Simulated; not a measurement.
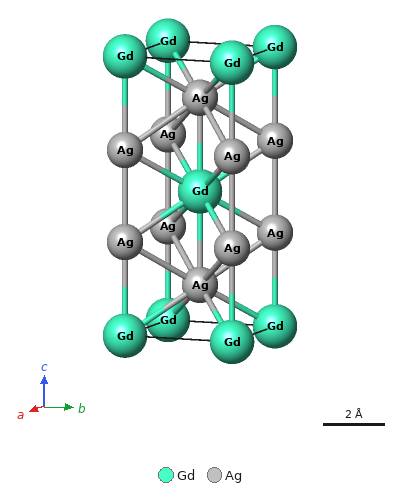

Figure 1. The structure as given in the input (ball-and-stick view of the cell 2 times as large as that of the calculation, set on its symmetry axes, seen slightly off an axis). An atom can appear more than once, as a periodic image. Near neighbours in the periodic cell (some may lie outside the picture): Gd has 10 Ag at 3.08 to 3.10 Å; Ag has 5 Ag at 3.05 to 3.11 Å and 5 Gd at 3.08 to 3.10 Å.

**Single-point calculation of GdAg₂**

The run: single-point calculation of GdAg₂ (I4/mmm, 3 atoms in the cell). Method and program: DFT PBE, scalar-relativistic, plane waves, PAW, spin-polarised.

The structure was built on a prototype by a generator; it need not be a known phase. Figures and captions count atoms from 1; the log counts them from 0 in places.

### What the program printed
```
Gd: projections on atomic orbitals take those of the free atom [Kr 4d10] 4f7 5s2 5p6 5d1 6s2, of charge +0.00 (hamiltonian.pseudopotentials.projection_atoms); the dataset's partial waves leave at most 2.5e-4 of an orbital's norm unspanned inside its sphere
Engine: dft, x86_64-unknown-linux-gnu
Pseudopotentials: kind: paw
Pseudopotential: Gd, paw, valence charge 18, recommended cutoff 420 eV (normal), Gd.paw
Pseudopotential: Ag, paw, valence charge 19, recommended cutoff 420 eV (normal), Ag.paw
Functional definition: PBE
  parameter kappa = 0.804
  parameter beta = 0.06672455060314922
  exchange = pbe_x(kappa = kappa, mu = beta*pi^2/3)
  correlation = pbe_c(beta = beta)
Crystal: 3 atoms, lattice volume = 66.166 Å³
Basis set: ecut = 420 eV, 1267 PW (Γ), exchange–correlation on 72×72×72 points (8 copies of the dense FFT grid, shifted against one another)
Bands: 38, of which v1, the nominal top of the filled ones, is band 28 counted from 1 (27 counted from 0)
Symmetry: 16 space group operations
Space group: I4/mmm (ITA 139), of the structure as read, at distance tolerance 4.0e-5 Å
Magnetic group: BNS 139.531 (UNI 1191), of the structure as read, at distance tolerance 4.0e-5 Å
k-points: 30 of 216
Non-local potential: Gd, projectors of the file, l = 0: 3, l = 1: 2, l = 2: 2, l = 3: 3
Non-local potential: Ag, projectors of the file, l = 0: 3, l = 1: 2, l = 2: 2, l = 3: 1
PAW form: soft (Blöchl's): semilocal exchange-correlation on the pseudo side does not see the compensation charge
PAW one-centre angular grid: Gd, 590 points (default); XC on 64 Gauss nodes
PAW one-centre angular grid: Ag, 590 points (default); XC on 64 Gauss nodes
Initial density: superposition of atomic densities (chi_scale 0.1, normalization cell, long waves kept (reshape's long-wave potential 0.00 eV rms))
Starting moments: Σ|m| = 7 μB on 1 of 3 sites
Initial wavefunctions: pseudopotential atomic-orbital guess
Functional: x = pbe(κ = 0.804, μ = 0.2195149727645171), c = pbe(β = 0.06672455060314922)
SCF iter   1: F=—  HF=-24517.244264 eV  |F-HF|=—  |Δ(HF+E_count)|=         —  Δρ=2.00e-1 (↑2.00e-1 ↓1.85e-1)  dr2=1.24e2  dr2_m=2.80e0  M=4.947 μB ∫|m|=4.947 μB  β_m=0.06  ethr=3.10e-3  ⟨swp⟩=5.4  Hψ=7365  notcnv=0
Mixer restart at iter 1: flushing history
preconditioner: auto → Kerker (q_TF=auto, 2.653 Å⁻¹)  [metal: Δε(μ)=0.002 eV  Ē_g=8.158 eV  σ=0.100 eV  W_gap=0.01  n_scr=22 (ndim 8)  ℏωp=28.1 eV  f_vac=0.000  D(μ)=28.10/eV (n_scr^D=760)]
spin=Collinear: Kerker preconditioning applied to the charge; magnetization (m = ρ↑ − ρ↓) channel mixes plain (no charge-response kernel on spin).
SCF iter   2: F=—  HF=-24514.485171 eV  |F-HF|=—  |Δ(HF+E_count)|=    2.76e0  Δρ=2.03e-1 (↑1.68e-1 ↓2.03e-1)  dr2=1.40e1  dr2_m=1.86e1  M=7.454 μB ∫|m|=7.661 μB  β_m=0.18  ethr=3.10e-3  ⟨swp⟩=2.8  Hψ=4001  notcnv=0  defer=101
Mixer restart at iter 2: flushing history
SCF iter   3: F=—  HF=-24513.800827 eV  |F-HF|=—  |Δ(HF+E_count)|=   6.84e-1  Δρ=1.67e-1 (↑1.40e-1 ↓1.67e-1)  dr2=1.14e1  dr2_m=1.25e1  M=7.354 μB ∫|m|=7.530 μB  β_m=0.35  ethr=3.10e-3  ⟨swp⟩=2.0  Hψ=2997  notcnv=0  defer=92
Mixer restart at iter 3: flushing history
SCF iter   4: F=—  HF=-24512.582408 eV  |F-HF|=—  |Δ(HF+E_count)|=    1.22e0  Δρ=1.12e-1 (↑9.45e-2 ↓1.12e-1)  dr2=7.43e0  dr2_m=5.35e0  M=7.206 μB ∫|m|=7.339 μB  β_m=0.84  ethr=3.10e-3  ⟨swp⟩=2.0  Hψ=3949  notcnv=0  defer=92
Mixer restart at iter 4: flushing history
SCF iter   5: F=—  HF=-24510.738067 eV  |F-HF|=—  |Δ(HF+E_count)|=    1.84e0  Δρ=3.67e-2 (↑2.58e-2 ↓3.67e-2)  dr2=2.32e0  dr2_m=2.95e-1  M=7.056 μB ∫|m|=7.138 μB  β_m=1.00  ethr=3.10e-3  ⟨swp⟩=2.0  Hψ=4376  notcnv=0  defer=99
SCF iter   6: F=—  HF=-24511.755860 eV  |F-HF|=—  |Δ(HF+E_count)|=    1.02e0  Δρ=1.82e-2 (↑8.71e-3 ↓1.82e-2)  dr2=2.82e-1  dr2_m=4.22e-2  M=7.082 μB ∫|m|=7.139 μB  β_m=1.00  ethr=3.10e-3  ⟨swp⟩=2.1  Hψ=3712  notcnv=0  defer=99
SCF iter   7: F=—  HF=-24512.845756 eV  |F-HF|=—  |Δ(HF+E_count)|=    1.09e0  Δρ=6.26e-3 (↑6.26e-3 ↓5.78e-3)  dr2=8.29e-2  dr2_m=2.40e-3  M=6.995 μB ∫|m|=7.046 μB  β_m=0.30  ethr=5.04e-4  ⟨swp⟩=2.0  Hψ=4010  notcnv=0  defer=102
SCF iter   8: F=—  HF=-24513.573658 eV  |F-HF|=—  |Δ(HF+E_count)|=   7.28e-1  Δρ=7.98e-3 (↑3.97e-3 ↓7.98e-3)  dr2=4.76e-2  dr2_m=1.65e-2  M=7.089 μB ∫|m|=7.132 μB  β_m=1.00  ethr=1.48e-4  ⟨swp⟩=2.0  Hψ=4365  notcnv=0  defer=102
SCF iter   9: F=—  HF=-24513.836560 eV  |F-HF|=—  |Δ(HF+E_count)|=   2.63e-1  Δρ=4.45e-3 (↑2.85e-3 ↓4.45e-3)  dr2=4.52e-2  dr2_m=4.80e-4  M=7.110 μB ∫|m|=7.151 μB  β_m=1.00  ethr=8.50e-5  ⟨swp⟩=1.5  Hψ=3223  notcnv=0  defer=102
SCF iter  10: F=—  HF=-24514.004930 eV  |F-HF|=—  |Δ(HF+E_count)|=   1.68e-1  Δρ=2.38e-3 (↑1.88e-3 ↓2.38e-3)  dr2=5.96e-3  dr2_m=1.93e-3  M=7.076 μB ∫|m|=7.117 μB  β_m=0.30  ethr=8.08e-5  ⟨swp⟩=1.8  Hψ=3581  notcnv=0  defer=104
Mixer restart at iter 10: flushing history
spin-set hold released at iteration 10 (site moments contracting): the magnetisation degrees of freedom join the quasi-Newton model from the next iteration; the mixer history was flushed
SCF iter  11: F=—  HF=-24514.097962 eV  |F-HF|=—  |Δ(HF+E_count)|=   9.30e-2  Δρ=1.51e-3 (↑1.17e-3 ↓1.51e-3)  dr2=2.36e-3  dr2_m=7.70e-4  M=7.079 μB ∫|m|=7.120 μB  β_m=0.65  ethr=1.06e-5  ⟨swp⟩=2.0  Hψ=3503  notcnv=0  defer=104
SCF iter  12: F=—  HF=-24514.193886 eV  |F-HF|=—  |Δ(HF+E_count)|=   9.59e-2  Δρ=1.51e-3 (↑3.86e-4 ↓1.51e-3)  dr2=2.30e-3  dr2_m=2.37e-4  M=7.101 μB ∫|m|=7.138 μB  β_m=0.70  ethr=4.22e-6  ⟨swp⟩=2.0  Hψ=3663  notcnv=0  defer=104
SCF iter  13: F=—  HF=-24514.193998 eV  |F-HF|=—  |Δ(HF+E_count)|=   1.11e-4  Δρ=1.16e-3 (↑2.86e-4 ↓1.16e-3)  dr2=1.08e-3  dr2_m=1.41e-4  M=7.081 μB ∫|m|=7.119 μB  β_m=0.55  ethr=4.11e-6  ⟨swp⟩=2.0  Hψ=3593  notcnv=0  defer=104
SCF iter  14: F=—  HF=-24514.193560 eV  |F-HF|=—  |Δ(HF+E_count)|=   4.38e-4  Δρ=4.14e-4 (↑1.64e-4 ↓4.14e-4)  dr2=2.59e-4  dr2_m=1.15e-5  M=7.095 μB ∫|m|=7.132 μB  β_m=0.58  ethr=1.92e-6  ⟨swp⟩=2.0  Hψ=3542  notcnv=0  defer=104
SCF iter  15: F=—  HF=-24514.193522 eV  |F-HF|=—  |Δ(HF+E_count)|=   3.82e-5  Δρ=6.72e-5 (↑6.72e-5 ↓5.89e-5)  dr2=1.14e-5  dr2_m=8.15e-7  M=7.092 μB ∫|m|=7.129 μB  β_m=0.79  ethr=4.62e-7  ⟨swp⟩=1.2  Hψ=2426  notcnv=0  defer=104
SCF iter  16: F=—  HF=-24514.193525 eV  |F-HF|=—  |Δ(HF+E_count)|=   2.86e-6  Δρ=8.19e-5 (↑3.47e-5 ↓8.19e-5)  dr2=4.70e-6  dr2_m=8.45e-7  M=7.090 μB ∫|m|=7.127 μB  β_m=0.87  ethr=2.04e-8  ⟨swp⟩=2.0  Hψ=3380  notcnv=0  defer=104
SCF iter  17: F=—  HF=-24514.193524 eV  |F-HF|=—  |Δ(HF+E_count)|=   1.99e-7  Δρ=1.04e-5 (↑1.02e-5 ↓1.04e-5)  dr2=3.90e-7  dr2_m=4.62e-9  M=7.090 μB ∫|m|=7.127 μB  β_m=0.89  ethr=8.40e-9  ⟨swp⟩=2.1  Hψ=3388  notcnv=0  defer=104
SCF iter  18: F=-24514.193524 eV  HF=-24514.193524 eV  |F-HF|=2.26e-8  |Δ(HF+E_count)|=   1.89e-8  Δρ=5.81e-6 (↑2.46e-6 ↓5.81e-6)  dr2=4.93e-8  dr2_m=3.81e-9  M=7.091 μB ∫|m|=7.127 μB  ethr=1.79e-10  ⟨swp⟩=9.7  Hψ=10212  notcnv=0
SCF 1 converged in 18 iterations: F = -24514.193524 eV  dr2 = 4.93e-8
  greatest PAW one-centre occupation: 1.001 electrons in one spin orbital (limit 2), on the Ag atom at site 2 (counted from 0), in its partial waves of l = 0
```

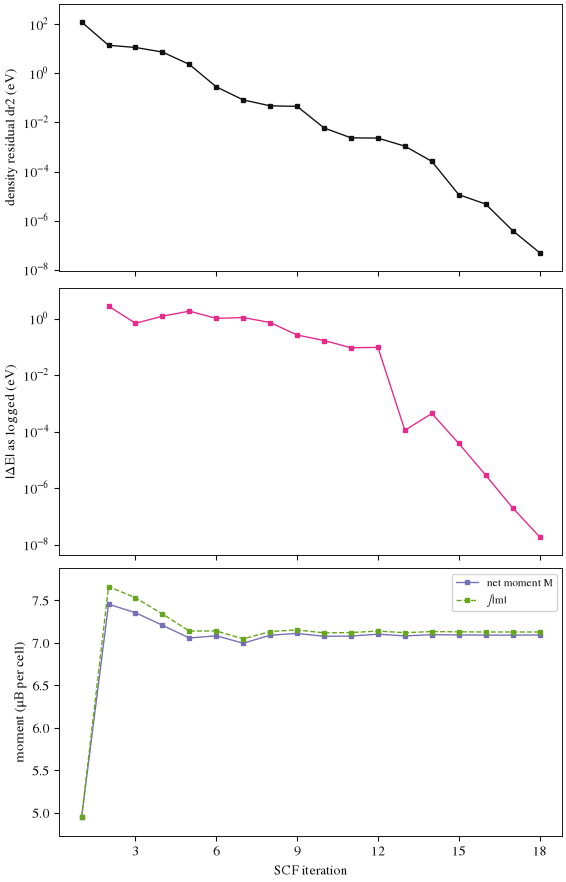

Figure 2. Convergence of the self-consistent field: density residual dr2, size of the energy change and magnetic moment against the SCF iteration. The residual falls at every step. The net moment goes from 4.9 to 7.1 μB per cell.

```
SCF converged after 18 iterations
Magnetization: 7.0906 μB (31.5453 up, 24.4547 down)
Absolute magnetization: 7.1288 μB (∫|ρ↑−ρ↓|, with the PAW one-centre terms)
Spin contamination: 0.0159 ħ² per cell (⟨S²⟩ above its minimum at these occupations)
Per-site moments (μB) at R_I (Å): [(6.972745323306373, 1.269583641430816), (-0.003737546920959514, 1.2575431563403499), (-0.003737546920959222, 1.2575431563403499)]
Free energy (F): -24514.193524 eV
Harris-Foulkes:  -24514.193524 eV  (|F-HF|=2.26e-8)
Internal energy: -24514.184346 eV  (E = F + TS)
E sigma→0 (E₀):  -24514.188935 eV
Entropy (-TS):   -0.009178 eV (-3.059 meV/atom)
Fermi energy:    15.185837 eV
--- Per-component energies (eV) ---
  E_band       = -545.833669
  E_kinetic    = 1456.869260
  E_local      = -6841.867591  (includes V_loc(G=0)·N_el)
  E_nonlocal   = 446.882778
  E_hartree    = 3020.406272
  E_xc         = -603.906594
  E_vxc        = -723.871640  (∫ρ·V_xc dr)
  E_paw        = -14251.737867  (= ΣΔE_a)
  E_vpaw       = -924.667573  (= ΣTr[D̂ρ^β])
  E_aug_tail   = 0.000614  (compensation charges beyond the density's cutoff)
  E_ewald      = -7740.831217
  E_smearing   = -0.009178  (= −TS)
  E_closure    = 0.000000  (closes the sum)
  Σ components = -24514.193524   (vs F -24514.193524, Δ=0.00e0)
--- Forces (eV/Å), atoms counted from 1 ---
  atom   1  Gd     0.00000000     0.00000000     0.00000000
  atom   2  Ag     0.00000000     0.00000000    -0.28200347
  atom   3  Ag     0.00000000    -0.00000000     0.28200347
  max |Σ_I F_I| component: 5.55e-17 eV/Å
--- Stress (GPa, compression-positive) ---
        1.682847       0.000000      -0.000000
        0.000000       1.682847       0.000000
        0.000000      -0.000000       1.099176
  P = ⅓ Tr σ = 1.4883 GPa (14.883 kbar)
--- Band table (eV; the first three rows and the last of 60) ---
  k-point 0 ↑: bands = ["-77.1834", "-77.1785", "-40.6681", "-40.6419", "-40.6419", "-40.6322", "-40.6215", "-40.6215", "-30.0953", "-7.5500", "-7.4201", "-7.4201", "8.5725", "9.6890", "10.0981", "10.2374", "10.2374", "10.2610", "10.2650", "10.3247", "10.3975", "10.4410", "10.4731", "10.4731", "10.5261", "10.5261", "10.5871", "10.8475", "10.8475", "11.2638", "13.9688", "15.7052", "16.7482", "16.7482", "17.9464", "19.1169", "22.9071", "23.9332"]
  k-point 1 ↑: bands = ["-77.1829", "-77.1789", "-40.6675", "-40.6431", "-40.6423", "-40.6277", "-40.6271", "-40.6214", "-30.0895", "-7.5369", "-7.4812", "-7.4757", "9.2235", "9.8589", "9.8843", "10.1035", "10.2288", "10.2599", "10.3302", "10.3753", "10.3834", "10.4141", "10.4249", "10.4723", "10.5686", "10.6581", "10.6754", "10.7340", "10.9567", "11.1627", "14.5825", "16.0648", "16.0820", "16.0830", "17.9009", "19.5175", "21.9563", "22.7190"]
  k-point 2 ↑: bands = ["-77.1819", "-77.1798", "-40.6649", "-40.6456", "-40.6404", "-40.6398", "-40.6215", "-40.6212", "-30.0782", "-7.5892", "-7.5845", "-7.5154", "9.5064", "9.7966", "10.0251", "10.1944", "10.2844", "10.3560", "10.3715", "10.4192", "10.4226", "10.4245", "10.4615", "10.4934", "10.5742", "10.6494", "10.7403", "10.9909", "11.2972", "12.0129", "14.5053", "14.6606", "16.1419", "16.9377", "17.3670", "18.2936", "22.1306", "22.9114"]
  k-point 29 ↓: bands = ["-77.1869", "-77.1844", "-40.6620", "-40.6530", "-40.6480", "-40.6480", "-40.6238", "-40.6238", "-27.0250", "-5.3592", "-5.1623", "-5.1623", "9.4629", "9.5304", "10.1739", "10.1739", "10.2245", "10.2675", "10.7558", "10.8960", "10.8960", "10.9382", "10.9979", "11.8870", "15.6089", "15.6125", "15.6125", "15.6177", "15.6674", "15.6674", "15.7468", "16.4815", "18.6764", "19.0823", "19.0823", "20.1213", "20.2207", "20.2207"]
--- Löwdin populations: 3 sites ---
  site symbol       q [e]    m [muB]
     0     Gd     18.2523     7.1188
     1     Ag     18.7197    -0.0183
     2     Ag     18.7197    -0.0183
  spilling = 0.005506 (of n_electrons = 56.000000)
--- Occupation matrices: 1 shell (Löwdin-built; ε = 2.00e-2, provisional) ---
  Gd0 f_4F: site group D4h (4/mmm)
  Gd0 f_4F up     Tr n = 6.9967  λ = 0.999 0.999 0.999 0.999 1.000 1.000 1.000  [7× z3 0.14 Eu(0.57)]
  Gd0 f_4F dn     Tr n = 0.1282  λ = 0.010 0.011 0.012 0.012 0.019 0.032 0.032  [7× z3 0.14 Eu(0.57)]
  Tr n, λ and their labels are of the run-group-symmetrised matrices; stabiliser: 16 of 32 elements of G0×{1,Θ} (closed), max defect 2.7e-15 at τ = 4.2e-3
```

### File populations.tsv
```
# site	symbol	l	j	q_up	q_dn
# orbitals = lowdin
# n_electrons = 56.000000
# spilling = 0.005506
# projection_atom_Gd: [Kr 4d10] 4f7 5s2 5p6 5d1 6s2
0	Gd	0_5S	-	0.987321	0.989622
0	Gd	0_6S	-	0.412435	0.387341
0	Gd	1_5P	-	2.994766	2.989493
0	Gd	2_5D	-	1.294352	1.072098
0	Gd	3_4F	-	6.996682	0.128158
1	Ag	0_4S	-	0.991148	0.990872
1	Ag	0_5S	-	0.494581	0.511137
1	Ag	1_4P	-	2.995436	2.994770
1	Ag	2_4D	-	4.869512	4.872229
2	Ag	0_4S	-	0.991148	0.990872
2	Ag	0_5S	-	0.494581	0.511137
2	Ag	1_4P	-	2.995436	2.994770
2	Ag	2_4D	-	4.869512	4.872229
```

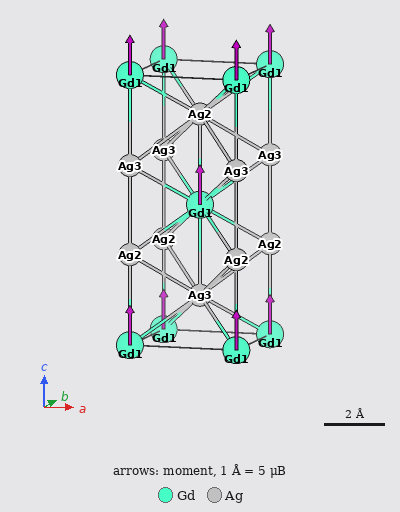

Figure 3. Magnetic moments of the sites as pink arrows (ball-and-stick view of the cell 2 times as large as that of the calculation, set on its symmetry axes, seen slightly off an axis; atoms are numbered from 1 in the order of the input); small moments hardly show. The run is collinear, so the axis drawn is arbitrary. Site moments: Gd1 (6.97 μB). They are counted near the atoms and needn't add up to the moment of the cell.

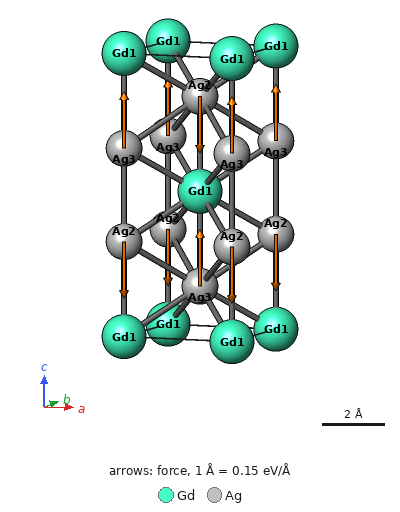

Figure 4. Forces on the atoms as orange arrows (ball-and-stick view of the cell 2 times as large as that of the calculation, set on its symmetry axes, seen slightly off an axis; atoms are numbered from 1 in the order of the input). The largest act on Ag2, Ag3 (0.28 eV/Å). The geometry is not a stationary point of this energy.

This output came from the following input.

### The input
```yaml
crystal:
  lattice:
    - [-1.89066737, 1.89066737, 4.62748857]
    - [1.89066737, -1.89066737, 4.62748857]
    - [1.89066737, 1.89066737, -4.62748857]
  atoms:
    - { symbol: Gd, position: [0.0, 0.0, 0.0], spin: 7.0 }
    - { symbol: Ag, position: [0.3353, 0.3353, 0.0] }
    - { symbol: Ag, position: [0.6647, 0.6647, 0.0] }
basis:
  ecutwfc: 420
kpoints:
  mp_grid: { grid: [6, 6, 6] }
hamiltonian:
  xc: pbe
scf:
  occupations: { method: gaussian, width: 0.1 }
  lower_state_search: "off"
output:
  forces: true
  stress: true
  eigenvalues: true
  populations: true
  hubbard: { sites: [{ species: Gd, l: f }] }
magnetization:
  spin_polarized: true
```

Launch command:
```bash
dft run input.yaml --threads 8 --pin off --max-ram 14336MiB --backend cpu --events-out ev --progress --plain --runs-dir out
```

### Summary

```json
{"quantity": "outcome", "value": "converged"}
{"quantity": "space group (tolerance 0.01 Å)", "value": "I4/mmm (139)"}
{"quantity": "electrons treated", "value": "56"}
{"quantity": "free energy", "value": "−24514.1935 eV"}
{"quantity": "Fermi energy", "value": "15.186 eV"}
{"quantity": "gap on the k-point mesh", "value": "none (metallic)"}
{"quantity": "net moment of the cell", "value": "7.09 μB"}
{"quantity": "integrated absolute moment", "value": "7.13 μB"}
{"quantity": "pressure", "value": "1.49 GPa"}
{"quantity": "largest force (length of the vector)", "value": "0.282 eV/Å"}
{"quantity": "hardware", "value": "8 threads of Intel Xeon (Emerald Rapids), 32 GiB of memory available, shared host"}
{"quantity": "wall time", "value": "1.3 s (CPU time 7 s)"}
{"quantity": "peak memory", "value": "0.57 GiB"}
```

The electronic state found may not be the lowest one.
